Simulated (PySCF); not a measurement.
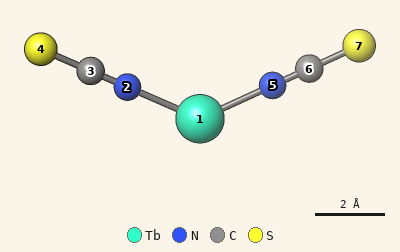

TbC$_{2}$N$_{2}$S$_{2}$ (charge +1), before the relaxation. The picture is a ball-and-stick view, seen face on.

Method: RKS PBE0, Tb lcecp-1-SVP with ECP54, N def2-SVP, C def2-SVP, S def2-SVP; non-relativistic Hamiltonian with scalar-relativistic core potentials; density fitting (PySCF 2.14.0).

Input file:
```
mol = gto.M(atom='''
Tb     0.00000    -0.00000    -0.71234
N      2.13920    -0.00000     0.24496
C      3.22530    -0.00000     0.73106
S      4.69490    -0.00000     1.38876
N     -2.13920     0.00000     0.24496
C     -3.22530     0.00000     0.73106
S     -4.69490     0.00000     1.38876''',
    basis={'Tb': 'lcecp-1-SVP', 'N': 'def2-SVP', 'C': 'def2-SVP', 'S': 'def2-SVP'},
    ecp={'Tb': 'lcecp-1-SVP'},
    charge=1, spin=0)
mf = dft.RKS(mol, xc='PBE0')
mf.grids.atom_grid = (50, 194)  # f atoms: at least (60, 302), unpruned
mf = mf.density_fit()  # Tb AutoAux, N def2-universal-JKFIT, C def2-universal-JKFIT, S def2-universal-JKFIT
mf.conv_tol = 1e-08; mf.max_cycle = 55
mf.kernel(dm0)
# quasi-Newton relaxation in Cartesian coordinates to a largest gradient under 0.00045 Eh/bohr, steps kept in the point group
```

Run as
```bash
OMP_NUM_THREADS=2 python run.py
```

**What does the optimiser find from here?**

The largest moves after the best rigid fit, 0.99 Å, are those of S4 and S7. By element the largest moves are S 0.99 Å, C 0.60 Å, N 0.50 Å, Tb 0.49 Å. Near-neighbour distances that change, for instance: Tb1–N2 2.344 → 2.085 Å, C3–S4 1.610 → 1.554 Å, N2–C3 1.190 → 1.221 Å. Bond angles that change, for instance: N2–Tb1–N5 131.8° → 110.7°, Tb1–N5–C6 180.0° → 173.1°. After 15 geometry steps the energy has fallen by 112.2 kJ/mol. The largest force component goes from 4.6 to 0.0075 eV/Å.

The structure at the end:

```xyz
7

Tb    0.0000    0.0000   -1.1974
N     1.7154    0.0000   -0.0113
C     2.6286    0.0000    0.7992
S     3.8011    0.0000    1.8194
N    -1.7154    0.0000   -0.0113
C    -2.6286    0.0000    0.7992
S    -3.8011    0.0000    1.8194
```

The end point in the same view:

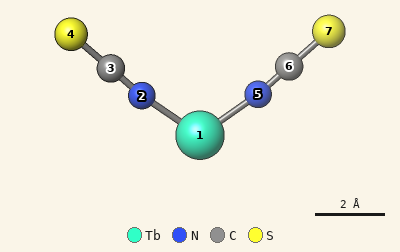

Timing: the PySCF run behind this (7 atoms in its input) took 82 s (wall time) on 2 threads of Intel Xeon 6975P-C (Granite Rapids). The host was shared with other jobs, which can slow a run.
